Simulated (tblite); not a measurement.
Saddle-point search, with input and output: C₄H₈OS₂

C₄H₈OS₂, computed with GFN2-xTB saddle search (eigenvector following) and harmonic vibrations, gas phase (tblite 0.8.0).

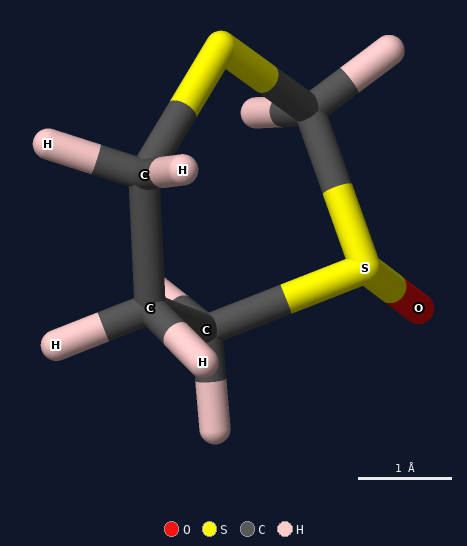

*The starting structure (stick view, seen at a tilt).*

Bond lengths as drawn: C–C 1.52 to 1.54 Å, C–H 1.09 Å, C–S 1.81 to 1.85 Å and O–S 1.46 Å.

**Summary**

- outcome: converged
- total energy: −630.3825 eV
- point group: C1
- hardware: 1 CPU thread, shared host
- wall time: 13 s
- peak memory: 0.2 GiB

**Input file**
```
{"job": {"xc": "GFN2-xTB", "basis": "xTB", "kind": "saddle"}, "charge": 0, "multiplicity": 1}
O      1.404358    -2.505519     0.644729
S      0.869378    -1.171878     0.898414
C     -0.649856    -1.022479    -0.151495
C     -1.385238     0.257206     0.196068
C     -0.610684     1.576236     0.064298
S      1.211586     1.624705    -0.262081
C      1.835041    -0.071285    -0.229225
H     -1.268209    -1.885954     0.091719
H     -0.359692    -1.082521    -1.199319
H     -2.271714     0.324768    -0.440281
H     -1.732140     0.166206     1.227704
H     -0.712275     2.148110     0.986378
H     -1.019430     2.176923    -0.747676
H      2.856599    -0.013454     0.143061
H      1.832276    -0.521063    -1.222292
```

The first line tells a small driver script what to run in tblite; the rest is the geometry in Å.

Command:
```bash
OMP_NUM_THREADS=1 python <driver script> task.json out
```

**Log**
```
step      E/eV     max force
  0    -630.32435   0.0345
  1    -630.32846   0.0935
  2    -630.32454   0.0293
  3    -630.32765   0.0426
  4    -630.33231   0.0412
  5    -630.33785   0.0795
  6    -630.33477   0.0190
  7    -630.33791   0.0287
  8    -630.34079   0.0289
  9    -630.34343   0.0278
 10    -630.34668   0.0383
 11    -630.34973   0.0248
 12    -630.35323   0.0693
 13    -630.35132   0.0121
 14    -630.35341   0.0238
 15    -630.35549   0.0260
 16    -630.35760   0.0156
 17    -630.36047   0.0396
 18    -630.35879   0.0095
 19    -630.36046   0.0159
 20    -630.36218   0.0180
 21    -630.36394   0.0122
 22    -630.36642   0.0288
 23    -630.36895   0.0345
 24    -630.37148   0.0352
 25    -630.37393   0.0382
 26    -630.37628   0.0214
 27    -630.37891   0.0627
 28    -630.37748   0.0097
 29    -630.37897   0.0231
 30    -630.38025   0.0265
 31    -630.38129   0.0154
 32    -630.38215   0.0486
 33    -630.38174   0.0060
 34    -630.38219   0.0158
 35    -630.38244   0.0196
 36    -630.38251   0.0049
 37    -630.38251   0.0000
lowest wavenumbers (cm-1): -157.1 58.9 206.9 251.6 296.1 303.0
```

**Trajectory as extended XYZ (Å, eV, eV/Å), 12 frames, from step=0 to step=37**
```
15
Properties=species:S:1:pos:R:3:forces:R:3 step=0 energy=-630.32435
O     1.4044   -2.5055    0.6447   -0.0070   0.0050  -0.0030
S     0.8694   -1.1719    0.8984    0.0010  -0.0170  -0.0070
C    -0.6499   -1.0225   -0.1515   -0.0010   0.0030  -0.0070
C    -1.3852    0.2572    0.1961    0.0030  -0.0010   0.0100
C    -0.6107    1.5762    0.0643   -0.0010  -0.0030  -0.0070
S     1.2116    1.6247   -0.2621   -0.0030  -0.0030   0.0160
C     1.8350   -0.0713   -0.2292   -0.0020   0.0000   0.0070
H    -1.2682   -1.8860    0.0917    0.0000   0.0000  -0.0170
H    -0.3597   -1.0825   -1.1993    0.0000   0.0180  -0.0060
H    -2.2717    0.3248   -0.4403   -0.0100  -0.0010   0.0300
H    -1.7321    0.1662    1.2277    0.0270  -0.0040   0.0170
H    -0.7123    2.1481    0.9864   -0.0120   0.0170  -0.0220
H    -1.0194    2.1769   -0.7477    0.0110  -0.0210  -0.0250
H     2.8566   -0.0135    0.1431   -0.0020   0.0000   0.0080
H     1.8323   -0.5211   -1.2223   -0.0030   0.0070   0.0060
15
Properties=species:S:1:pos:R:3:forces:R:3 step=3 energy=-630.32765
O     1.3959   -2.5008    0.6555   -0.0030  -0.0020  -0.0030
S     0.8534   -1.1685    0.8980   -0.0030  -0.0020  -0.0090
C    -0.6526   -1.0152   -0.1706   -0.0050   0.0010  -0.0070
C    -1.3879    0.2558    0.2056   -0.0040  -0.0030   0.0080
C    -0.6144    1.5734    0.0611    0.0090   0.0080  -0.0030
S     1.1901    1.6108   -0.3546   -0.0170  -0.0390  -0.0030
C     1.8382   -0.0754   -0.2186    0.0090   0.0130  -0.0070
H    -1.2693   -1.8864    0.0474    0.0010   0.0050  -0.0130
H    -0.3537   -1.0462   -1.2173   -0.0020   0.0110   0.0020
H    -2.2933    0.3256   -0.4033    0.0010  -0.0010   0.0240
H    -1.7022    0.1557    1.2474    0.0180  -0.0020   0.0000
H    -0.6788    2.1385    0.9907    0.0020   0.0030  -0.0170
H    -1.0472    2.1827   -0.7320    0.0020  -0.0090  -0.0040
H     2.8457    0.0083    0.1870   -0.0180   0.0050   0.0060
H     1.8760   -0.5581   -1.1961    0.0100   0.0110   0.0270
15
Properties=species:S:1:pos:R:3:forces:R:3 step=6 energy=-630.33477
O     1.3862   -2.5100    0.6354   -0.0020  -0.0010  -0.0050
S     0.8387   -1.1818    0.8885   -0.0020  -0.0040  -0.0040
C    -0.6582   -1.0076   -0.1900   -0.0030   0.0020  -0.0040
C    -1.3850    0.2549    0.2275   -0.0030   0.0010   0.0060
C    -0.6202    1.5718    0.0455   -0.0040   0.0000  -0.0030
S     1.1743    1.5947   -0.4058   -0.0030  -0.0050  -0.0110
C     1.8416   -0.0778   -0.2000    0.0020  -0.0010   0.0030
H    -1.2762   -1.8838    0.0013   -0.0010   0.0020  -0.0090
H    -0.3561   -1.0059   -1.2360   -0.0010   0.0080  -0.0020
H    -2.3203    0.3256   -0.3338    0.0000   0.0000   0.0190
H    -1.6443    0.1476    1.2837    0.0140   0.0000   0.0010
H    -0.6723    2.1573    0.9630    0.0010   0.0030  -0.0090
H    -1.0641    2.1626   -0.7555   -0.0030  -0.0060  -0.0030
H     2.8310    0.0284    0.2425   -0.0060   0.0040   0.0110
H     1.9249   -0.5761   -1.1661    0.0110  -0.0020   0.0090
15
Properties=species:S:1:pos:R:3:forces:R:3 step=10 energy=-630.34668
O     1.3696   -2.5399    0.5546   -0.0070   0.0120  -0.0010
S     0.8117   -1.2267    0.8584    0.0080  -0.0130  -0.0170
C    -0.6746   -0.9940   -0.2239   -0.0090   0.0050   0.0030
C    -1.3712    0.2555    0.2770   -0.0150   0.0030   0.0090
C    -0.6334    1.5698    0.0060   -0.0110   0.0010   0.0020
S     1.1465    1.5628   -0.4953    0.0030  -0.0230  -0.0030
C     1.8468   -0.0795   -0.1535    0.0190   0.0000  -0.0060
H    -1.3010   -1.8730   -0.0796    0.0000   0.0040  -0.0040
H    -0.3726   -0.9333   -1.2679   -0.0030   0.0040   0.0050
H    -2.3644    0.3263   -0.1759    0.0290  -0.0010   0.0250
H    -1.5091    0.1410    1.3564    0.0130   0.0050  -0.0320
H    -0.6738    2.2087    0.8881   -0.0010  -0.0050  -0.0140
H    -1.0983    2.1060   -0.8218    0.0010  -0.0100   0.0070
H     2.7891    0.0731    0.3731   -0.0320   0.0010  -0.0060
H     2.0347   -0.5968   -1.0956    0.0040   0.0170   0.0310
15
Properties=species:S:1:pos:R:3:forces:R:3 step=13 energy=-630.35132
O     1.3636   -2.5572    0.4993   -0.0020   0.0010  -0.0060
S     0.8013   -1.2550    0.8385    0.0010  -0.0060  -0.0050
C    -0.6848   -0.9894   -0.2356   -0.0020   0.0010   0.0000
C    -1.3600    0.2573    0.3004   -0.0020   0.0010   0.0040
C    -0.6392    1.5687   -0.0152   -0.0030   0.0000  -0.0020
S     1.1373    1.5486   -0.5249    0.0000  -0.0040  -0.0040
C     1.8472   -0.0784   -0.1291    0.0030  -0.0010   0.0020
H    -1.3183   -1.8654   -0.1067   -0.0020   0.0010  -0.0030
H    -0.3868   -0.9081   -1.2792   -0.0020   0.0030   0.0000
H    -2.3752    0.3283   -0.0980    0.0050   0.0000   0.0110
H    -1.4395    0.1438    1.3851    0.0080   0.0010  -0.0030
H    -0.6826    2.2360    0.8452   -0.0010   0.0010  -0.0070
H    -1.1115    2.0715   -0.8593   -0.0010  -0.0050  -0.0020
H     2.7610    0.0939    0.4387   -0.0080   0.0020   0.0050
H     2.0875   -0.5944   -1.0589    0.0060   0.0030   0.0090
15
Properties=species:S:1:pos:R:3:forces:R:3 step=16 energy=-630.35760
O     1.3557   -2.5832    0.4048   -0.0040   0.0070  -0.0050
S     0.7887   -1.3006    0.8050    0.0040  -0.0090  -0.0090
C    -0.7010   -0.9839   -0.2489   -0.0030   0.0020   0.0020
C    -1.3409    0.2610    0.3346   -0.0030   0.0020   0.0050
C    -0.6472    1.5665   -0.0476   -0.0050   0.0010  -0.0010
S     1.1267    1.5295   -0.5608    0.0000  -0.0040  -0.0020
C     1.8467   -0.0758   -0.0915    0.0060  -0.0020   0.0010
H    -1.3469   -1.8531   -0.1371   -0.0020   0.0020  -0.0020
H    -0.4123   -0.8772   -1.2927   -0.0020   0.0020   0.0010
H    -2.3839    0.3325    0.0153    0.0100   0.0000   0.0120
H    -1.3366    0.1525    1.4232    0.0080   0.0020  -0.0090
H    -0.6998    2.2766    0.7775   -0.0010  -0.0010  -0.0090
H    -1.1288    2.0156   -0.9167    0.0010  -0.0070   0.0020
H     2.7145    0.1233    0.5371   -0.0120   0.0000   0.0020
H     2.1653   -0.5837   -1.0020    0.0040   0.0060   0.0130
15
Properties=species:S:1:pos:R:3:forces:R:3 step=20 energy=-630.36218
O     1.3507   -2.6001    0.3309   -0.0060   0.0110  -0.0040
S     0.7817   -1.3342    0.7787    0.0060  -0.0120  -0.0120
C    -0.7131   -0.9808   -0.2552   -0.0030   0.0020   0.0030
C    -1.3251    0.2644    0.3578   -0.0030   0.0030   0.0050
C    -0.6526    1.5642   -0.0712   -0.0070   0.0020  -0.0010
S     1.1232    1.5196   -0.5751    0.0000  -0.0040  -0.0010
C     1.8451   -0.0736   -0.0647    0.0080  -0.0030   0.0020
H    -1.3687   -1.8435   -0.1510   -0.0020   0.0020  -0.0010
H    -0.4333   -0.8602   -1.2998   -0.0020   0.0020   0.0010
H    -2.3834    0.3366    0.0937    0.0120   0.0000   0.0120
H    -1.2635    0.1619    1.4455    0.0070   0.0030  -0.0110
H    -0.7176    2.3047    0.7260   -0.0020  -0.0030  -0.0110
H    -1.1381    1.9711   -0.9589    0.0020  -0.0080   0.0040
H     2.6784    0.1400    0.6046   -0.0140   0.0000   0.0000
H     2.2163   -0.5703   -0.9613    0.0030   0.0070   0.0150
15
Properties=species:S:1:pos:R:3:forces:R:3 step=23 energy=-630.36895
O     1.3437   -2.6198    0.2206   -0.0140   0.0270   0.0010
S     0.7742   -1.3813    0.7391    0.0150  -0.0220  -0.0220
C    -0.7302   -0.9773   -0.2602   -0.0030   0.0030   0.0070
C    -1.3008    0.2702    0.3890   -0.0070   0.0060   0.0080
C    -0.6596    1.5598   -0.1046   -0.0130   0.0050  -0.0010
S     1.1231    1.5116   -0.5809   -0.0020  -0.0030   0.0000
C     1.8412   -0.0703   -0.0275    0.0140  -0.0080   0.0020
H    -1.4000   -1.8296   -0.1615   -0.0020   0.0020   0.0000
H    -0.4656   -0.8415   -1.3070   -0.0030   0.0020   0.0020
H    -2.3753    0.3439    0.2000    0.0230   0.0000   0.0130
H    -1.1620    0.1784    1.4710    0.0060   0.0040  -0.0220
H    -0.7489    2.3421    0.6497   -0.0010  -0.0100  -0.0190
H    -1.1466    1.9027   -1.0188    0.0070  -0.0120   0.0140
H     2.6253    0.1570    0.6954   -0.0200  -0.0030  -0.0060
H     2.2815   -0.5459   -0.9042   -0.0010   0.0110   0.0230
15
Properties=species:S:1:pos:R:3:forces:R:3 step=26 energy=-630.37628
O     1.3354   -2.6326    0.0894   -0.0080   0.0150  -0.0020
S     0.7694   -1.4312    0.6912    0.0080  -0.0140  -0.0140
C    -0.7493   -0.9743   -0.2599   -0.0010   0.0010   0.0040
C    -1.2719    0.2780    0.4207   -0.0020   0.0030   0.0050
C    -0.6664    1.5525   -0.1418   -0.0060   0.0040  -0.0020
S     1.1293    1.5133   -0.5650   -0.0020   0.0000   0.0010
C     1.8353   -0.0670    0.0126    0.0060  -0.0040   0.0030
H    -1.4345   -1.8139   -0.1587   -0.0020   0.0020   0.0010
H    -0.5062   -0.8284   -1.3105   -0.0030   0.0010   0.0010
H    -2.3568    0.3542    0.3106    0.0110   0.0000   0.0080
H    -1.0534    0.2013    1.4905    0.0050   0.0020  -0.0090
H    -0.7922    2.3783    0.5587   -0.0010  -0.0060  -0.0130
H    -1.1470    1.8180   -1.0846    0.0050  -0.0080   0.0060
H     2.5648    0.1644    0.7889   -0.0110  -0.0020   0.0000
H     2.3435   -0.5126   -0.8421    0.0000   0.0060   0.0120
15
Properties=species:S:1:pos:R:3:forces:R:3 step=30 energy=-630.38025
O     1.3289   -2.6356   -0.0102   -0.0110   0.0220   0.0050
S     0.7686   -1.4650    0.6545    0.0110  -0.0160  -0.0180
C    -0.7632   -0.9731   -0.2558    0.0000   0.0000   0.0040
C    -1.2516    0.2843    0.4413   -0.0020   0.0030   0.0030
C    -0.6697    1.5460   -0.1678   -0.0060   0.0060  -0.0020
S     1.1359    1.5190   -0.5450   -0.0050   0.0000   0.0020
C     1.8310   -0.0642    0.0405    0.0080  -0.0050   0.0020
H    -1.4584   -1.8036   -0.1466    0.0000   0.0020   0.0010
H    -0.5393   -0.8244   -1.3105   -0.0020   0.0000   0.0030
H    -2.3403    0.3631    0.3824    0.0110   0.0000   0.0050
H    -0.9820    0.2195    1.5002    0.0020   0.0020  -0.0100
H    -0.8244    2.4000    0.4920    0.0000  -0.0090  -0.0130
H    -1.1415    1.7553   -1.1293    0.0070  -0.0060   0.0110
H     2.5216    0.1651    0.8525   -0.0100  -0.0030  -0.0040
H     2.3843   -0.4862   -0.7980   -0.0020   0.0050   0.0120
15
Properties=species:S:1:pos:R:3:forces:R:3 step=33 energy=-630.38174
O     1.3246   -2.6334   -0.0713   -0.0020   0.0040  -0.0020
S     0.7697   -1.4832    0.6317    0.0020  -0.0040  -0.0040
C    -0.7713   -0.9731   -0.2511    0.0000   0.0000   0.0010
C    -1.2407    0.2882    0.4520    0.0000   0.0010   0.0010
C    -0.6706    1.5415   -0.1824   -0.0010   0.0010  -0.0010
S     1.1407    1.5246   -0.5289   -0.0010   0.0000   0.0010
C     1.8290   -0.0624    0.0559    0.0010  -0.0010   0.0010
H    -1.4712   -1.7985   -0.1334   -0.0010   0.0010   0.0010
H    -0.5611   -0.8255   -1.3088   -0.0020   0.0000   0.0010
H    -2.3301    0.3691    0.4190    0.0020   0.0000   0.0020
H    -0.9453    0.2309    1.5041    0.0020   0.0010  -0.0010
H    -0.8430    2.4102    0.4528   -0.0010  -0.0010  -0.0040
H    -1.1345    1.7185   -1.1539    0.0020  -0.0030   0.0000
H     2.4971    0.1630    0.8872   -0.0030  -0.0010   0.0010
H     2.4065   -0.4696   -0.7730    0.0010   0.0020   0.0030
15
Properties=species:S:1:pos:R:3:forces:R:3 step=37 energy=-630.38251
O     1.3185   -2.6267   -0.1590    0.0000   0.0000   0.0000
S     0.7731   -1.5072    0.5986    0.0000   0.0000   0.0000
C    -0.7829   -0.9740   -0.2425    0.0000   0.0000   0.0000
C    -1.2269    0.2938    0.4654    0.0000   0.0000   0.0000
C    -0.6705    1.5348   -0.2018    0.0000   0.0000   0.0000
S     1.1480    1.5333   -0.5045    0.0000   0.0000   0.0000
C     1.8271   -0.0596    0.0766    0.0000   0.0000   0.0000
H    -1.4876   -1.7930   -0.1086    0.0000   0.0000   0.0000
H    -0.5945   -0.8308   -1.3050    0.0000   0.0000   0.0000
H    -2.3165    0.3784    0.4634    0.0000   0.0000   0.0000
H    -0.9006    0.2471    1.5088    0.0000   0.0000   0.0000
H    -0.8671    2.4221    0.3995    0.0000   0.0000   0.0000
H    -1.1215    1.6689   -1.1862    0.0000   0.0000   0.0000
H     2.4642    0.1588    0.9339    0.0000   0.0000   0.0000
H     2.4372   -0.4458   -0.7387    0.0000   0.0000   0.0000
```

Hardware used: one thread of Arm Neoverse N1. The machine was shared with other jobs.
